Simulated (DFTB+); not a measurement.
**C$_{2}$H$_{4}$SeSi: geometry relaxation (part 3 of 3)**

C$_{2}$H$_{4}$SeSi, SMILES C=C1[SiH2][Se]1; GFN1-xTB, R-SCC, dispersion built in (DFTB+ 25.1). The geometry comes from this level: GFN2-xTB.

Geometry of the input (Å):
```
C  -0.5838  1.4840  -0.2022
C  -0.1684  0.2379  -0.2605
Si 0.5984  -1.2614  0.4875
Se -0.1608  -1.1007  -1.6828
H  -1.0318  1.9861  -1.0457
H  -0.4890  2.0567  0.7079
H  2.0422  -1.3080  0.6333
H  -0.2067  -2.0945  1.3626
```

File detailed.out:
```
Fermi distribution function

Geometry optimization step: 26

********************************************************************************
 iSCC Total electronic   Diff electronic      SCC error
    9   -0.11691730E+02   -0.71054274E-14    0.80449351E-08
********************************************************************************

 Total charge:    -0.00000000

 Atomic gross charges (e)
 Atom           Charge
    1      -0.06873203
    2      -0.07205758
    3       0.18580351
    4       0.01137874
    5       0.02814442
    6       0.03560472
    7      -0.06007186
    8      -0.06006992

Nr. of electrons (up):     22.00000000
Atom populations (up)
 Atom       Population
    1       4.06873203
    2       4.07205758
    3       3.81419649
    4       5.98862126
    5       0.97185558
    6       0.96439528
    7       1.06007186
    8       1.06006992

l-shell populations (up)
 Atom Sh.   l       Population
    1   1   0       1.04308099
    1   2   1       3.02565104
    2   1   0       1.15279926
    2   2   1       2.91925832
    3   1   0       1.24223049
    3   2   1       1.84086014
    3   3   2       0.73110585
    4   1   0       1.92255265
    4   2   1       4.11931530
    4   3   2      -0.05324668
    5   1   0       0.96053437
    5   2   0       0.01132121
    6   1   0       0.95043850
    6   2   0       0.01395678
    7   1   0       1.06241031
    7   2   0      -0.00233844
    8   1   0       1.06240843
    8   2   0      -0.00233850

Orbital populations (up)
 Atom Sh.   l   m       Population  Label
    1   1   0   0       1.04308099  s
    1   2   1  -1       0.99206586  p_y
    1   2   1   0       1.01469396  p_z
    1   2   1   1       1.01889122  p_x
    2   1   0   0       1.15279926  s
    2   2   1  -1       0.92142417  p_y
    2   2   1   0       1.00465099  p_z
    2   2   1   1       0.99318317  p_x
    3   1   0   0       1.24223049  s
    3   2   1  -1       0.58929043  p_y
    3   2   1   0       0.56261458  p_z
    3   2   1   1       0.68895514  p_x
    3   3   2  -2       0.13727687  d_xy
    3   3   2  -1       0.17299992  d_yz
    3   3   2   0       0.17531862  d_z2
    3   3   2   1       0.15596814  d_xz
    3   3   2   2       0.08954229  d_x2-y2
    4   1   0   0       1.92255265  s
    4   2   1  -1       1.30588878  p_y
    4   2   1   0       1.18697442  p_z
    4   2   1   1       1.62645210  p_x
    4   3   2  -2      -0.01432521  d_xy
    4   3   2  -1      -0.00872934  d_yz
    4   3   2   0      -0.02462486  d_z2
    4   3   2   1      -0.00374376  d_xz
    4   3   2   2      -0.00182351  d_x2-y2
    5   1   0   0       0.96053437  s
    5   2   0   0       0.01132121  s2
    6   1   0   0       0.95043850  s
    6   2   0   0       0.01395678  s2
    7   1   0   0       1.06241031  s
    7   2   0   0      -0.00233844  s2
    8   1   0   0       1.06240843  s
    8   2   0   0      -0.00233850  s2

Fermi level:                        -0.3274181416 H           -8.9095 eV
Band energy:                       -11.7263632614 H         -319.0906 eV
TS:                                  0.0000000000 H            0.0000 eV
Band free energy (E-TS):           -11.7263632614 H         -319.0906 eV
Extrapolated E(0K):                -11.7263632614 H         -319.0906 eV
Input / Output electrons (q):     22.0000000000     22.0000000000

Energy H0:                         -11.6932078300 H         -318.1884 eV
Energy SCC:                          0.0014782435 H            0.0402 eV
Total Electronic energy:           -11.6917295864 H         -318.1481 eV
Repulsive energy:                    0.1397784645 H            3.8036 eV
Halogen correction energy:           0.0000000000 H            0.0000 eV
Total energy:                      -11.5549526589 H         -314.4263 eV
Extrapolated to 0:                 -11.5549526589 H         -314.4263 eV
Total Mermin free energy:          -11.5549526589 H         -314.4263 eV
Force related energy:              -11.5549526589 H         -314.4263 eV

Non-constrained calculation

SCC converged

Full geometry written in geo_end.{xyz|gen}

Total Forces
    1     -0.000004705092     -0.000014092355     -0.000012465041
    2     -0.000016350920      0.000040629301     -0.000012683880
    3      0.000021981382     -0.000049448101      0.000025432661
    4      0.000004448580      0.000009327929      0.000020282750
    5      0.000015698756      0.000000896098      0.000047841871
    6     -0.000004593773     -0.000017837481     -0.000038869519
    7     -0.000028575308      0.000005460287     -0.000007051394
    8      0.000012096375      0.000025064322     -0.000022487449

Maximal derivative component:        0.494481E-04 au

Dipole moment:    0.15892133   -0.25252105    0.21825782 au
Dipole moment:    0.40393776   -0.64184454    0.55475609 Debye

Geometry converged
```

Trajectory as extended XYZ (Å, eV, eV/Å), 27 frames, from step=0 to step=26:
```
8
Properties=species:S:1:pos:R:3 step=0 energy=-314.20790
C    -0.5838    1.4840   -0.2022
C    -0.1684    0.2379   -0.2605
Si    0.5984   -1.2614    0.4875
Se   -0.1608   -1.1007   -1.6828
H    -1.0318    1.9861   -1.0457
H    -0.4890    2.0567    0.7079
H     2.0422   -1.3080    0.6333
H    -0.2067   -2.0945    1.3626
8
Properties=species:S:1:pos:R:3 step=1 energy=-314.26835
C    -0.5861    1.4886   -0.2044
C    -0.1626    0.2316   -0.2492
Si    0.5917   -1.2602    0.4683
Se   -0.1565   -1.1052   -1.6743
H    -1.0330    1.9883   -1.0470
H    -0.4893    2.0580    0.7084
H     2.0396   -1.3083    0.6353
H    -0.2039   -2.0929    1.3629
8
Properties=species:S:1:pos:R:3 step=2 energy=-314.34651
C    -0.5870    1.4872   -0.2085
C    -0.1539    0.2367   -0.2173
Si    0.5779   -1.2667    0.4186
Se   -0.1444   -1.1202   -1.6533
H    -1.0372    1.9955   -1.0522
H    -0.4906    2.0626    0.7093
H     2.0290   -1.3088    0.6414
H    -0.1937   -2.0862    1.3621
8
Properties=species:S:1:pos:R:3 step=3 energy=-314.37192
C    -0.5880    1.4903   -0.2084
C    -0.1524    0.2441   -0.2049
Si    0.5780   -1.2787    0.4063
Se   -0.1413   -1.1273   -1.6512
H    -1.0383    1.9975   -1.0536
H    -0.4919    2.0646    0.7076
H     2.0214   -1.3090    0.6440
H    -0.1874   -2.0815    1.3603
8
Properties=species:S:1:pos:R:3 step=4 energy=-314.40083
C    -0.5907    1.4990   -0.2071
C    -0.1494    0.2567   -0.1821
Si    0.5828   -1.3064    0.3910
Se   -0.1384   -1.1398   -1.6554
H    -1.0401    2.0004   -1.0558
H    -0.4954    2.0710    0.7036
H     2.0049   -1.3095    0.6497
H    -0.1738   -2.0715    1.3561
8
Properties=species:S:1:pos:R:3 step=5 energy=-314.40451
C    -0.5908    1.4998   -0.2066
C    -0.1476    0.2570   -0.1766
Si    0.5838   -1.3123    0.3876
Se   -0.1389   -1.1417   -1.6591
H    -1.0405    2.0009   -1.0565
H    -0.4971    2.0755    0.7033
H     2.0012   -1.3100    0.6520
H    -0.1700   -2.0693    1.3560
8
Properties=species:S:1:pos:R:3 step=6 energy=-314.40988
C    -0.5899    1.4989   -0.2047
C    -0.1441    0.2550   -0.1679
Si    0.5845   -1.3208    0.3807
Se   -0.1413   -1.1429   -1.6677
H    -1.0407    2.0008   -1.0574
H    -0.5014    2.0869    0.7024
H     1.9960   -1.3114    0.6574
H    -0.1631   -2.0665    1.3574
8
Properties=species:S:1:pos:R:3 step=7 energy=-314.41309
C    -0.5884    1.4970   -0.2024
C    -0.1420    0.2526   -0.1643
Si    0.5841   -1.3247    0.3753
Se   -0.1439   -1.1415   -1.6741
H    -1.0400    1.9990   -1.0570
H    -0.5053    2.0964    0.7007
H     1.9942   -1.3129    0.6618
H    -0.1587   -2.0659    1.3598
8
Properties=species:S:1:pos:R:3 step=8 energy=-314.41636
C    -0.5864    1.4947   -0.1988
C    -0.1406    0.2500   -0.1630
Si    0.5830   -1.3275    0.3690
Se   -0.1474   -1.1373   -1.6805
H    -1.0379    1.9945   -1.0551
H    -0.5102    2.1074    0.6973
H     1.9938   -1.3152    0.6673
H    -0.1544   -2.0665    1.3637
8
Properties=species:S:1:pos:R:3 step=9 energy=-314.41842
C    -0.5851    1.4937   -0.1960
C    -0.1406    0.2493   -0.1643
Si    0.5822   -1.3288    0.3649
Se   -0.1501   -1.1323   -1.6832
H    -1.0353    1.9893   -1.0528
H    -0.5139    2.1143    0.6936
H     1.9946   -1.3174    0.6709
H    -0.1517   -2.0680    1.3667
8
Properties=species:S:1:pos:R:3 step=10 energy=-314.41953
C    -0.5848    1.4941   -0.1945
C    -0.1414    0.2501   -0.1659
Si    0.5819   -1.3297    0.3631
Se   -0.1516   -1.1278   -1.6830
H    -1.0333    1.9848   -1.0514
H    -0.5158    2.1172    0.6909
H     1.9951   -1.3191    0.6726
H    -0.1502   -2.0694    1.3681
8
Properties=species:S:1:pos:R:3 step=11 energy=-314.42011
C    -0.5849    1.4950   -0.1941
C    -0.1419    0.2511   -0.1663
Si    0.5820   -1.3304    0.3628
Se   -0.1522   -1.1247   -1.6815
H    -1.0325    1.9820   -1.0517
H    -0.5164    2.1180    0.6896
H     1.9950   -1.3205    0.6730
H    -0.1491   -2.0703    1.3681
8
Properties=species:S:1:pos:R:3 step=12 energy=-314.42084
C    -0.5853    1.4961   -0.1941
C    -0.1421    0.2526   -0.1654
Si    0.5824   -1.3315    0.3628
Se   -0.1531   -1.1200   -1.6793
H    -1.0317    1.9782   -1.0535
H    -0.5172    2.1193    0.6886
H     1.9943   -1.3227    0.6733
H    -0.1473   -2.0717    1.3675
8
Properties=species:S:1:pos:R:3 step=13 energy=-314.42187
C    -0.5858    1.4974   -0.1941
C    -0.1416    0.2543   -0.1622
Si    0.5830   -1.3328    0.3630
Se   -0.1549   -1.1122   -1.6764
H    -1.0312    1.9724   -1.0578
H    -0.5185    2.1220    0.6874
H     1.9929   -1.3268    0.6738
H    -0.1439   -2.0741    1.3664
8
Properties=species:S:1:pos:R:3 step=14 energy=-314.42294
C    -0.5862    1.4985   -0.1942
C    -0.1403    0.2559   -0.1567
Si    0.5834   -1.3336    0.3634
Se   -0.1575   -1.1028   -1.6740
H    -1.0309    1.9657   -1.0641
H    -0.5204    2.1262    0.6862
H     1.9916   -1.3321    0.6743
H    -0.1398   -2.0774    1.3651
8
Properties=species:S:1:pos:R:3 step=15 energy=-314.42372
C    -0.5864    1.4990   -0.1943
C    -0.1388    0.2569   -0.1509
Si    0.5834   -1.3331    0.3638
Se   -0.1596   -1.0960   -1.6732
H    -1.0309    1.9608   -1.0693
H    -0.5221    2.1301    0.6852
H     1.9913   -1.3366    0.6745
H    -0.1370   -2.0807    1.3642
8
Properties=species:S:1:pos:R:3 step=16 energy=-314.42420
C    -0.5865    1.4992   -0.1944
C    -0.1376    0.2577   -0.1464
Si    0.5830   -1.3318    0.3641
Se   -0.1607   -1.0931   -1.6735
H    -1.0311    1.9584   -1.0722
H    -0.5232    2.1326    0.6843
H     1.9920   -1.3392    0.6742
H    -0.1361   -2.0833    1.3639
8
Properties=species:S:1:pos:R:3 step=17 energy=-314.42455
C    -0.5866    1.4996   -0.1944
C    -0.1369    0.2588   -0.1431
Si    0.5827   -1.3305    0.3645
Se   -0.1611   -1.0923   -1.6739
H    -1.0310    1.9571   -1.0734
H    -0.5242    2.1344    0.6831
H     1.9932   -1.3410    0.6735
H    -0.1363   -2.0855    1.3636
8
Properties=species:S:1:pos:R:3 step=18 energy=-314.42488
C    -0.5869    1.5004   -0.1943
C    -0.1364    0.2604   -0.1400
Si    0.5825   -1.3295    0.3651
Se   -0.1611   -1.0921   -1.6738
H    -1.0308    1.9559   -1.0739
H    -0.5255    2.1365    0.6814
H     1.9948   -1.3428    0.6724
H    -0.1368   -2.0880    1.3632
8
Properties=species:S:1:pos:R:3 step=19 energy=-314.42521
C    -0.5872    1.5017   -0.1940
C    -0.1361    0.2624   -0.1369
Si    0.5827   -1.3292    0.3658
Se   -0.1608   -1.0918   -1.6727
H    -1.0304    1.9542   -1.0744
H    -0.5273    2.1397    0.6792
H     1.9964   -1.3452    0.6708
H    -0.1374   -2.0910    1.3623
8
Properties=species:S:1:pos:R:3 step=20 energy=-314.42557
C    -0.5877    1.5033   -0.1936
C    -0.1358    0.2645   -0.1336
Si    0.5831   -1.3294    0.3670
Se   -0.1604   -1.0910   -1.6706
H    -1.0300    1.9521   -1.0752
H    -0.5297    2.1444    0.6767
H     1.9979   -1.3482    0.6686
H    -0.1379   -2.0947    1.3607
8
Properties=species:S:1:pos:R:3 step=21 energy=-314.42594
C    -0.5880    1.5049   -0.1929
C    -0.1354    0.2661   -0.1306
Si    0.5839   -1.3300    0.3688
Se   -0.1598   -1.0899   -1.6674
H    -1.0296    1.9498   -1.0764
H    -0.5327    2.1505    0.6742
H     1.9994   -1.3517    0.6659
H    -0.1383   -2.0987    1.3586
8
Properties=species:S:1:pos:R:3 step=22 energy=-314.42618
C    -0.5880    1.5055   -0.1923
C    -0.1350    0.2664   -0.1291
Si    0.5847   -1.3304    0.3706
Se   -0.1592   -1.0892   -1.6648
H    -1.0296    1.9487   -1.0773
H    -0.5348    2.1555    0.6727
H     2.0001   -1.3540    0.6637
H    -0.1386   -2.1013    1.3567
8
Properties=species:S:1:pos:R:3 step=23 energy=-314.42626
C    -0.5878    1.5051   -0.1921
C    -0.1348    0.2656   -0.1295
Si    0.5849   -1.3304    0.3713
Se   -0.1589   -1.0895   -1.6641
H    -1.0298    1.9493   -1.0774
H    -0.5352    2.1566    0.6727
H     2.0000   -1.3541    0.6630
H    -0.1389   -2.1014    1.3562
8
Properties=species:S:1:pos:R:3 step=24 energy=-314.42627
C    -0.5877    1.5048   -0.1921
C    -0.1347    0.2653   -0.1294
Si    0.5849   -1.3302    0.3714
Se   -0.1589   -1.0894   -1.6641
H    -1.0299    1.9494   -1.0775
H    -0.5352    2.1567    0.6728
H     1.9999   -1.3541    0.6630
H    -0.1388   -2.1014    1.3561
8
Properties=species:S:1:pos:R:3 step=25 energy=-314.42628
C    -0.5877    1.5047   -0.1921
C    -0.1346    0.2652   -0.1294
Si    0.5848   -1.3301    0.3715
Se   -0.1589   -1.0894   -1.6641
H    -1.0299    1.9495   -1.0774
H    -0.5352    2.1567    0.6727
H     1.9999   -1.3541    0.6630
H    -0.1388   -2.1013    1.3560
8
Properties=species:S:1:pos:R:3 step=26 energy=-314.42628
C    -0.5877    1.5046   -0.1921
C    -0.1346    0.2652   -0.1293
Si    0.5848   -1.3299    0.3715
Se   -0.1589   -1.0893   -1.6641
H    -1.0298    1.9495   -1.0773
H    -0.5353    2.1566    0.6725
H     1.9998   -1.3541    0.6630
H    -0.1387   -2.1013    1.3560
```

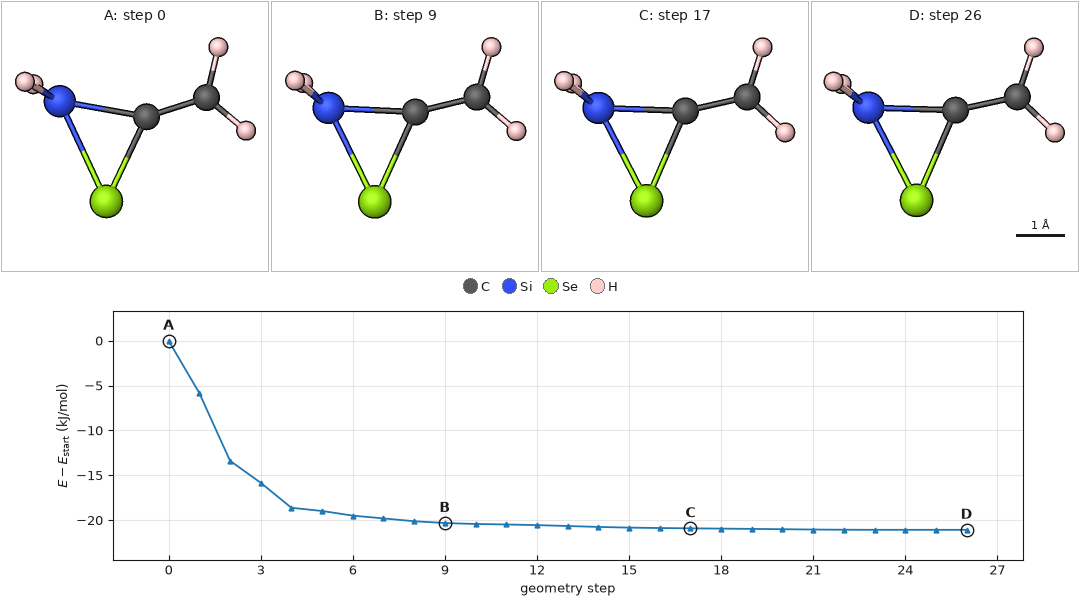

**Figure 1.** Frames of the relaxation (ball-and-stick view, seen on its broad side) above the curves, on which the letters mark them (steps are counted from 0).

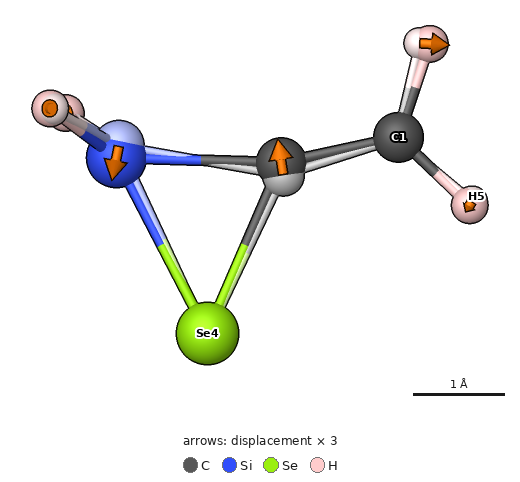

**Figure 2.** Start (faint) and end (solid) with the displacements as orange arrows, magnified 3 times (ball-and-stick view, seen on its broad side). The two geometries are laid on each other by the best rigid fit. After 26 geometry steps the energy has fallen by 21.1 kJ/mol. The largest moves after the best rigid fit, 0.14 Å, are those of C2 and Si3. Largest moves by element: C 0.14 Å, Si 0.14 Å, H 0.12 Å, Se 0.02 Å. Among the contacts that change: Si3–Se4 2.305 → 2.181 Å, C2–Se4 1.953 → 2.047 Å, C2–Si3 1.843 → 1.820 Å, Si3–H7 1.452 → 1.445 Å. Among the angles that change: C1–C2–Si3 152.2° → 166.1°, H7–Si3–H8 118.2° → 110.1°, C1–C2–Se4 133.1° → 125.5°. (Atoms are counted from 1 in the order of the input.)

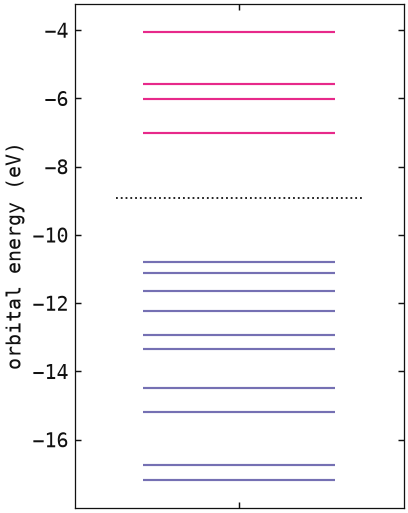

**Figure 3.** Orbital energies near the frontier; the dotted line parts filled from empty levels, and levels within 0.02 eV of each other stand side by side. Highest filled −10.80 eV, lowest empty −7.02 eV, 3.78 eV apart.

Key numbers:

```tsv
quantity	value
outcome	converged
Mermin free energy	−11.554953 hartree
basis functions	34
largest force	0.003 eV/Å
HOMO	−10.80 eV
LUMO	−7.02 eV
dipole moment	0.94 D
peak memory	0.072 GiB
```

Remarks:

Settings noted for this run: gtol.

Time and hardware: the DFTB+ run behind this (8 atoms in its input) took 0.5 s of wall time on one thread of Intel Xeon Platinum 8259CL (Skylake/Cascade Lake). Command: `dftb+ > output.log`. The host was shared with other jobs.
